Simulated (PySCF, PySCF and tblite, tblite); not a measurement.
# C₃H₅BF₂Ge: a path driven as rotation about a bond, and NMR exchange, part 2 of 2

PySCF and tblite. Atoms count from 0.

## (8) Kinetics and line shapes

What the job is given:

```
{"job": {"smiles": "FB(F)C1=[CH][GeH2][CH2]1", "charge": 0, "mult": 1, "motion": "rotation", "what": "aryl or vinyl borane", "atoms": [1, 3], "drives": [{"terms": [["t", [0, 1, 3, 4], 0.25], ["t", [0, 1, 3, 6], 0.25], ["t", [2, 1, 3, 4], 0.25], ["t", [2, 1, 3, 6], 0.25]], "by": 180, "n": 12}], "study": "path", "level": {"kind": "nmr", "xc": "PBE0", "basis": "pcSseg-1"}, "fields": [200, 300, 800], "first": 4, "seed": 690, "kind": "path"}, "charge": 0, "multiplicity": 1}
F      2.740254     0.162689     1.405394
B      2.084460     0.170999     0.257551
F      2.863651     0.302280    -0.801994
C      0.547018     0.038902     0.169113
C     -0.321323    -0.097779     1.191843
Ge    -1.893925    -0.170591     0.021918
C     -0.258266     0.041581    -1.115269
H     -0.052497    -0.134281     2.235293
H     -2.892492     0.960365     0.100973
H     -2.674839    -1.462375    -0.039415
H      0.007631    -0.781527    -1.776519
H     -0.148474     0.969050    -1.674916
```

The log of the run:

```text
stationary points (kcal/mol above the start)
  n  kind          group   xTB      DFT    lowest mode
  0  minimum      Cs       0.00     0.00      51.7
  1  saddle       Cs       2.96     4.37     -54.7
  2  minimum      Cs       0.00     0.00      51.5

GFN2-xTB energies: T/K, barrier G, reaction G (kcal/mol), k forward, k back (1/s)
 150.00     3.01    -0.00   2.61e+08   2.61e+08
 200.00     3.10    -0.00   3.44e+09   3.43e+09
 250.00     3.20    -0.00   1.65e+10   1.65e+10
 298.15     3.32    -0.00    4.6e+10   4.59e+10
 350.00     3.45    -0.00   1.02e+11   1.02e+11
 400.00     3.59    -0.00   1.83e+11   1.82e+11
 500.00     3.88    -0.00   4.18e+11   4.18e+11

PBE0/pcSseg-1 + D3(BJ) energies: T/K, barrier G, reaction G (kcal/mol), k forward, k back (1/s)
 150.00     4.42    -0.00   2.29e+06   2.29e+06
 200.00     4.51    -0.00   9.87e+07   9.84e+07
 250.00     4.61    -0.00   9.63e+08   9.61e+08
 298.15     4.73    -0.00   4.25e+09   4.24e+09
 350.00     4.86    -0.00   1.34e+10   1.34e+10
 400.00     5.00    -0.00   3.09e+10   3.09e+10
 500.00     5.30    -0.00   1.01e+11   1.01e+11
```

Barriers by level (kcal/mol; entropies in cal/(mol K)). Zero-point and thermal terms come from xTB in every row. ΔG‡ leaves symmetry out; the rate counts equivalent paths (a factor of 2); effective ΔG‡, where given, is the barrier that would give that rate by Eyring's equation alone:

| level | ΔE‡ | with zero-point | ΔH‡ | ΔS‡ | ΔG‡ (298 K) | ΔE of reaction | k at 298 K (1/s) | effective ΔG‡ |
| --- | --- | --- | --- | --- | --- | --- | --- | --- |
| GFN2-xTB | 2.96 | 2.84 | 2.34 | -3.3 | 3.32 | 0.00 | 4.6e+10 | 2.91 |
| PBE0/pcSseg-1 + D3(BJ) | 4.37 | 4.25 | 3.76 | -3.3 | 4.73 | 0.00 | 4.2e+09 | 4.32 |

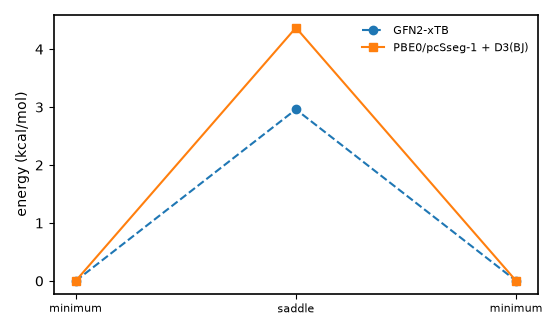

The xTB stationary points, at both levels.

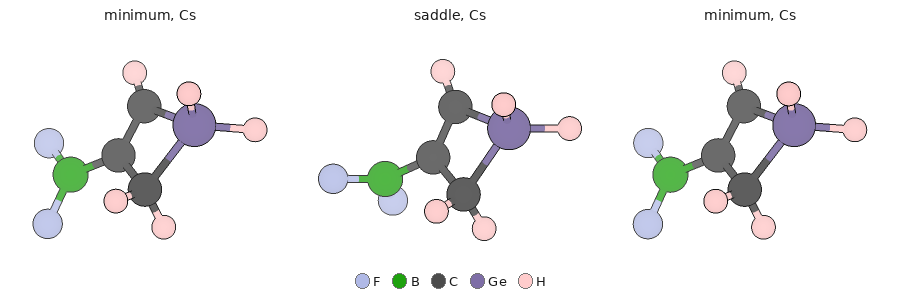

The stationary points in order.

Sites that the driver pairs across this motion, and where their lines would merge (no couplings; faster rotations or exchange between molecules can average them sooner):

| nucleus | sites: shielding (ppm) | proton frequency (MHz) | spread (Hz) | coalescence (K) | lines at 298 K |
| --- | --- | --- | --- | --- | --- |
| ¹⁹F | F0: 261.0; F2: 258.7 | 200 | 426 | 98 | 1 |
| ¹⁹F | F0: 261.0; F2: 258.7 | 300 | 638 | 100 | 1 |
| ¹⁹F | F0: 261.0; F2: 258.7 | 800 | 1702 | 105 | 1 |

## (9) Shieldings, start: PBE0/pcSseg-1

What the job is given:

```
{"job": {"kind": "nmr", "xc": "PBE0", "basis": "pcSseg-1", "grid": 0, "pop": false}, "charge": 0, "multiplicity": 1}
F      2.740254     0.162689     1.405394
B      2.084460     0.170999     0.257551
F      2.863651     0.302280    -0.801994
C      0.547018     0.038902     0.169113
C     -0.321323    -0.097779     1.191843
Ge    -1.893925    -0.170591     0.021918
C     -0.258266     0.041581    -1.115269
H     -0.052497    -0.134281     2.235293
H     -2.892492     0.960365     0.100973
H     -2.674839    -1.462375    -0.039415
H      0.007631    -0.781527    -1.776519
H     -0.148474     0.969050    -1.674916
```

The log of the run:

```text
final grid: 12064 points
cycle   1  E = -2417.9037895258  dE =  2.112e-01  |g| = 1.060e+00  |ddm| = 3.328e+00
cycle   2  E = -2417.8233616409  dE =  8.043e-02  |g| = 1.241e+00  |ddm| = 1.174e+00
cycle   3  E = -2418.0192786342  dE = -1.959e-01  |g| = 1.012e-01  |ddm| = 7.467e-01
cycle   4  E = -2418.0208169710  dE = -1.538e-03  |g| = 4.357e-02  |ddm| = 7.623e-02
cycle   5  E = -2418.0210561387  dE = -2.392e-04  |g| = 7.294e-03  |ddm| = 2.617e-02
cycle   6  E = -2418.0210651993  dE = -9.061e-06  |g| = 4.187e-03  |ddm| = 9.664e-03
cycle   7  E = -2418.0210696331  dE = -4.434e-06  |g| = 7.311e-04  |ddm| = 3.959e-03
cycle   8  E = -2418.0210697719  dE = -1.388e-07  |g| = 1.978e-04  |ddm| = 8.994e-04
cycle   9  E = -2418.0210697795  dE = -7.677e-09  |g| = 6.452e-05  |ddm| = 1.954e-04
cycle  10  E = -2418.0210697804  dE = -8.113e-10  |g| = 1.451e-05  |ddm| = 5.920e-05
converged SCF energy = -2418.0210697804

GIAO shielding tensors (ppm)
atom      isotropic    diamagn.    paramagn.     s11        s22        s33       span
  0 F      260.490     467.792    -207.302     96.557    304.678    380.237    283.680
  1 B       81.742     194.229    -112.487     76.855     81.869     86.502      9.646
  2 F      258.238     467.924    -209.687     97.150    302.401    375.162    278.012
  3 C       19.797     259.501    -239.704    -94.740     16.065    138.068    232.808
  4 C        7.988     255.991    -248.003   -113.865     -7.969    145.798    259.663
  5 Ge    1446.097    2755.405   -1309.308   1366.230   1398.275   1573.785    207.555
  6 C      160.013     249.963     -89.950    147.400    148.411    184.228     36.828
  7 H       23.739      32.274      -8.535     21.511     23.969     25.737      4.226
  8 H       26.439      28.222      -1.783     20.884     21.401     37.031     16.147
  9 H       26.444      28.233      -1.789     20.890     21.406     37.035     16.145
 10 H       29.155      30.120      -0.965     25.467     27.723     34.274      8.806
 11 H       29.153      30.127      -0.974     25.470     27.720     34.269      8.799
```

It took 9.6 s on 1 thread of Intel Xeon Platinum 8488C, shared host; peak memory 0.8 GiB.

Key values: HOMO -8.11 eV, LUMO -1.62 eV; dipole 2.19 D.

The input is unsound on purpose (integration grid far too coarse), so these values are not to be used.

## (10) Single-point energy, saddle of leg 1: PBE0/pcSseg-1

What the job is given:

```
{"job": {"kind": "sp", "xc": "PBE0", "basis": "pcSseg-1", "grid": 0, "pop": false}, "charge": 0, "multiplicity": 1}
F      2.895078    -0.844318     0.377505
B      2.089830     0.192787     0.248230
F      2.725359     1.340923     0.111829
C      0.535407     0.067838     0.213905
C     -0.358323     0.120377     1.211678
Ge    -1.900006    -0.143599     0.033761
C     -0.231051    -0.149942    -1.079791
H     -0.130141     0.265671     2.254950
H     -2.885733     0.987587    -0.151859
H     -2.698115    -1.422970     0.142909
H      0.046697    -1.079474    -1.574925
H     -0.089001     0.665119    -1.788191
```

The log of the run:

```text
final grid: 12064 points
cycle   1  E = -2417.8947781094  dE =  2.175e-01  |g| = 1.064e+00  |ddm| = 3.326e+00
cycle   2  E = -2417.8116560460  dE =  8.312e-02  |g| = 1.250e+00  |ddm| = 1.166e+00
cycle   3  E = -2418.0120768912  dE = -2.004e-01  |g| = 1.050e-01  |ddm| = 7.404e-01
cycle   4  E = -2418.0136810541  dE = -1.604e-03  |g| = 4.680e-02  |ddm| = 7.697e-02
cycle   5  E = -2418.0139593248  dE = -2.783e-04  |g| = 9.814e-03  |ddm| = 3.000e-02
cycle   6  E = -2418.0139810415  dE = -2.172e-05  |g| = 4.024e-03  |ddm| = 1.182e-02
cycle   7  E = -2418.0139848882  dE = -3.847e-06  |g| = 7.457e-04  |ddm| = 3.854e-03
cycle   8  E = -2418.0139850411  dE = -1.529e-07  |g| = 1.669e-04  |ddm| = 9.915e-04
cycle   9  E = -2418.0139850477  dE = -6.550e-09  |g| = 5.618e-05  |ddm| = 2.069e-04
cycle  10  E = -2418.0139850484  dE = -7.713e-10  |g| = 1.362e-05  |ddm| = 6.612e-05
converged SCF energy = -2418.0139850484
```

It took 3.5 s on 1 thread of Intel Xeon Platinum 8488C, shared host; peak memory 0.49 GiB.

Key values: HOMO -7.92 eV, LUMO -0.54 eV; dipole 1.84 D.

The input is unsound on purpose (integration grid far too coarse), so these values are not to be used.

## (11) Second level: PBE0/pcSseg-1 + D3(BJ)

What the job is given:

```
{"job": {"smiles": "FB(F)C1=[CH][GeH2][CH2]1", "charge": 0, "mult": 1, "motion": "rotation", "what": "aryl or vinyl borane", "atoms": [1, 3], "drives": [{"terms": [["t", [0, 1, 3, 4], 0.25], ["t", [0, 1, 3, 6], 0.25], ["t", [2, 1, 3, 4], 0.25], ["t", [2, 1, 3, 6], 0.25]], "by": 180, "n": 12}], "study": "path", "level": {"kind": "nmr", "xc": "PBE0", "basis": "pcSseg-1", "bad": "integration grid far too coarse", "grid": 0}, "fields": [200, 300, 800], "first": 4, "seed": 690, "kind": "pathvar"}, "charge": 0, "multiplicity": 1}
F      2.740254     0.162689     1.405394
B      2.084460     0.170999     0.257551
F      2.863651     0.302280    -0.801994
C      0.547018     0.038902     0.169113
C     -0.321323    -0.097779     1.191843
Ge    -1.893925    -0.170591     0.021918
C     -0.258266     0.041581    -1.115269
H     -0.052497    -0.134281     2.235293
H     -2.892492     0.960365     0.100973
H     -2.674839    -1.462375    -0.039415
H      0.007631    -0.781527    -1.776519
H     -0.148474     0.969050    -1.674916
```

The log of the run:

```text
stationary points (kcal/mol above the start)
  n  kind          group   xTB      DFT    lowest mode
  0  minimum      Cs       0.00     0.00      51.7
  1  saddle       Cs       2.96     4.47     -54.7
  2  minimum      Cs       0.00     0.00      51.5

GFN2-xTB energies: T/K, barrier G, reaction G (kcal/mol), k forward, k back (1/s)
 150.00     3.01    -0.00   2.61e+08   2.61e+08
 200.00     3.10    -0.00   3.44e+09   3.43e+09
 250.00     3.20    -0.00   1.65e+10   1.65e+10
 298.15     3.32    -0.00    4.6e+10   4.59e+10
 350.00     3.45    -0.00   1.02e+11   1.02e+11
 400.00     3.59    -0.00   1.83e+11   1.82e+11
 500.00     3.88    -0.00   4.18e+11   4.18e+11

PBE0/pcSseg-1 + D3(BJ) energies: T/K, barrier G, reaction G (kcal/mol), k forward, k back (1/s)
 150.00     4.52    -0.00   1.64e+06   1.63e+06
 200.00     4.61    -0.00   7.67e+07   7.65e+07
 250.00     4.72    -0.00   7.87e+08   7.85e+08
 298.15     4.83    -0.00   3.59e+09   3.58e+09
 350.00     4.96    -0.00   1.16e+10   1.16e+10
 400.00     5.10    -0.00   2.73e+10   2.72e+10
 500.00     5.40    -0.00   9.13e+10   9.12e+10
```

This level is unsound on purpose: integration grid far too coarse. Its values are not to be used.

Barriers by level (kcal/mol; entropies in cal/(mol K)). Zero-point and thermal terms come from xTB in every row. ΔG‡ leaves symmetry out; the rate counts equivalent paths (a factor of 2); effective ΔG‡, where given, is the barrier that would give that rate by Eyring's equation alone:

| level | ΔE‡ | with zero-point | ΔH‡ | ΔS‡ | ΔG‡ (298 K) | ΔE of reaction | k at 298 K (1/s) | effective ΔG‡ |
| --- | --- | --- | --- | --- | --- | --- | --- | --- |
| GFN2-xTB | 2.96 | 2.84 | 2.34 | -3.3 | 3.32 | 0.00 | 4.6e+10 | 2.91 |
| PBE0/pcSseg-1 + D3(BJ) | 4.47 | 4.35 | 3.86 | -3.3 | 4.83 | 0.00 | 3.6e+09 | 4.42 |

## (12) Outcome

What follows sums up all 2 parts.

| quantity | value |
| --- | --- |
| barrier (PBE0/pcSseg-1 + D3(BJ)) | ΔE‡ 4.4, ΔG‡(298 K) 4.7 kcal/mol |
| barrier (GFN2-xTB) | ΔE‡ 3.0 kcal/mol |
| rate at 298 K | 4.2e+09 s⁻¹ |
| end of the path | the start, renumbered or mirrored |
| coalescence of ¹⁹F F0 | 105 K at 800 MHz |

What this shows: DFT puts the top 4.4 kcal/mol above the start (xTB: 3.0); the rate from the DFT barrier is 4.2e+09 s⁻¹ at 298 K. An error of 1.4 kcal/mol changes that rate tenfold. The ¹⁹F lines of F0 and its partners, 1702 Hz apart at 800 MHz, merge at 105 K, so by this path alone the exchange at 298 K is fast for them; other paths were not followed.
